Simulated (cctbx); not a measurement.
# Structure factors of MnO: free atoms against the crystal

MnO in the cubic space group Fm3̄m, a = 4.450 Å. Static structure factors of the conventional cell, from a PBE density from GPAW (a 550 eV cutoff and 7 × 7 × 7 k-points), are set against those of free spherical atoms at the same places. The cell and the atoms were relaxed with PBE first. The run is spin-polarised and started ferromagnetic.

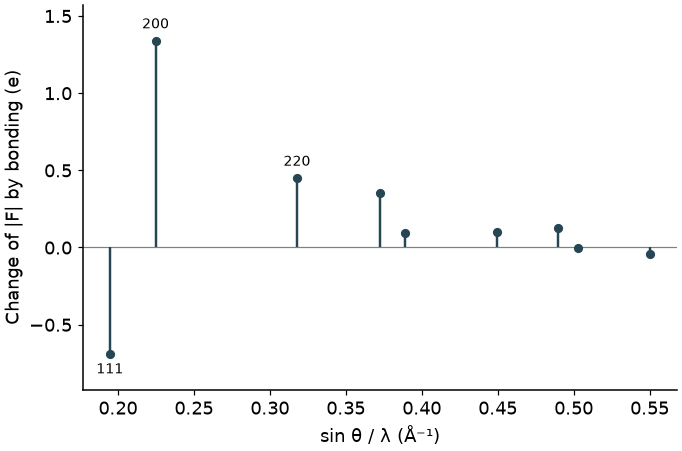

Among the reflections shown the largest change is on 200: |F| goes from 93.10 to 94.43 e, a change of +1.4 %. Past 0.37 Å⁻¹ no reflection shown changes by more than 0.36 e. Bonding rearranges the outer electrons, which are spread out and therefore scatter to small angles alone.

| reflection | d (Å) | free atoms (e) | crystal (e) | change (e) |
| --- | --- | --- | --- | --- |
| 111 | 2.569 | 53.78 | 53.09 | −0.688 |
| 200 | 2.225 | 93.10 | 94.43 | 1.339 |
| 220 | 1.573 | 76.27 | 76.72 | 0.449 |
| 311 | 1.342 | 41.80 | 42.16 | 0.355 |
| 222 | 1.284 | 65.58 | 65.67 | 0.093 |
| 400 | 1.112 | 58.09 | 58.20 | 0.103 |
| 331 | 1.021 | 34.61 | 34.73 | 0.125 |
| 420 | 0.995 | 52.62 | 52.61 | −0.002 |

Unless a measurement is named, the values are calculated.

Measured cost of this study's runs, whether or not they are used above (MnO), on shared hosts:

| program | run | level | atoms | k-mesh | cutoff | hardware | wall time |
| --- | --- | --- | --- | --- | --- | --- | --- |
| GPAW | SCF and density | PBE, spin-polarised | 2 | 7×7×7 | 550 eV | 4 MPI ranks of Arm Neoverse N1 | 21 s |
| cctbx | structure factors | – | – | – | – | 1 thread of Arm Neoverse N1 | 0.57 s |

Each time is that of one step. Some steps read the files of earlier runs, which need not all be listed here.
